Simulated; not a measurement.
The astatine ion At²⁺; electrons: [Xe] 4f14 5d10 6s2 6p3 (high spin). It is put inside a hard spherical wall of varying radius. The calculation used the in-house radial solver at this level: scalar-relativistic Kohn-Sham, PBE, spin-polarised, spherical densities, finite nucleus. Wanted, and plotted below: the outer orbital energies (spin up), on a scale that is linear within ±10 eV and logarithmic beyond.

The levels rise as the wall closes in: 6p↑ goes from −24.0 eV at 15 bohr to 285.7 eV at 1.5 bohr and passes zero between 3 and 2.5 bohr. On compression 6d↑ drops below 7s↑ between 8 and 6 bohr; the level of higher l rises less. The fastest to rise is 7s↑ (by 697.9 eV), the slowest 5d↑ (by 125.0 eV): the wall presses hardest on the most extended orbitals.

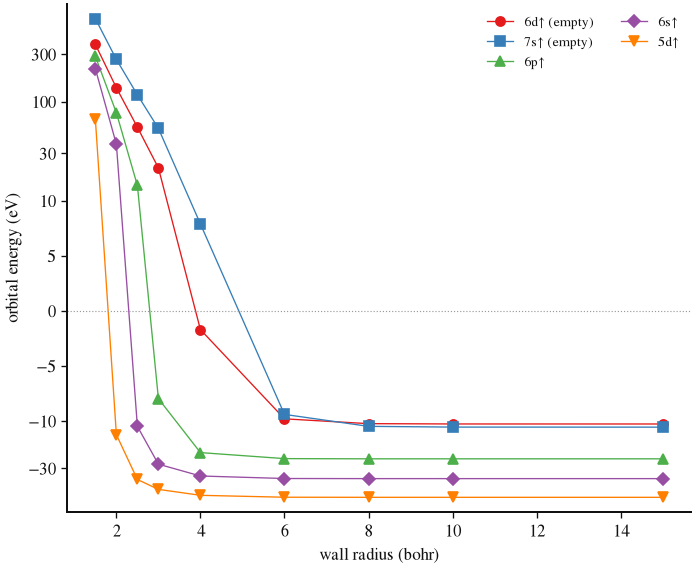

Timing: 9 timed runs behind this took 0.38 to 0.4 s of wall time each (median 0.39 s), on one thread (processor not recorded).
